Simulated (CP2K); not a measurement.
# 2-aminothiazole: bond lengths and angles

2-aminothiazole (C₃H₄N₂S), its geometry optimised with PBE in CP2K. Hydrogen atoms carry no label.

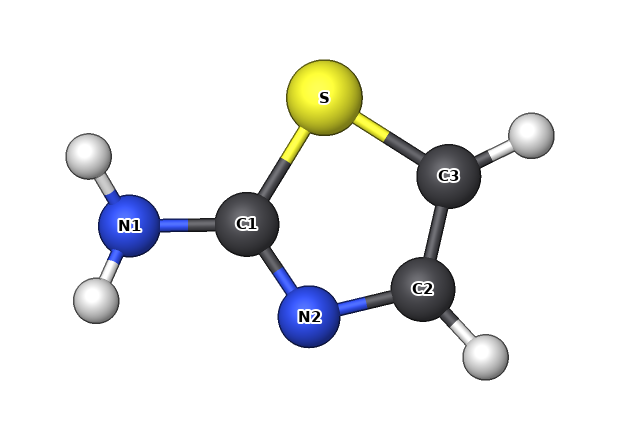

All atoms other than hydrogen lie in one plane, to within 0.03 Å. Among the bonds without hydrogen the shortest is a C–N bond with 1.312 Å, the longest a C–S bond with 1.754 Å.

| bond | length (Å) |
| --- | --- |
| N1–C1 | 1.383 |
| C1–N2 | 1.312 |
| C1–S | 1.754 |
| N2–C2 | 1.379 |
| C2–C3 | 1.368 |
| C3–S | 1.733 |

```
   angle  degrees
N1–C1–N2    123.2
 N1–C1–S    121.9
 N2–C1–S    114.8
C1–N2–C2    110.2
N2–C2–C3    116.5
 C2–C3–S    109.5
 C1–S–C3     88.9
```

Cost of the run (CP2K, relaxation, PBE, C3H4N2S, 10 atoms, basis TZV2P-MOLOPT): 6.8 min of wall time on 2 threads of Arm Neoverse V1, shared host.
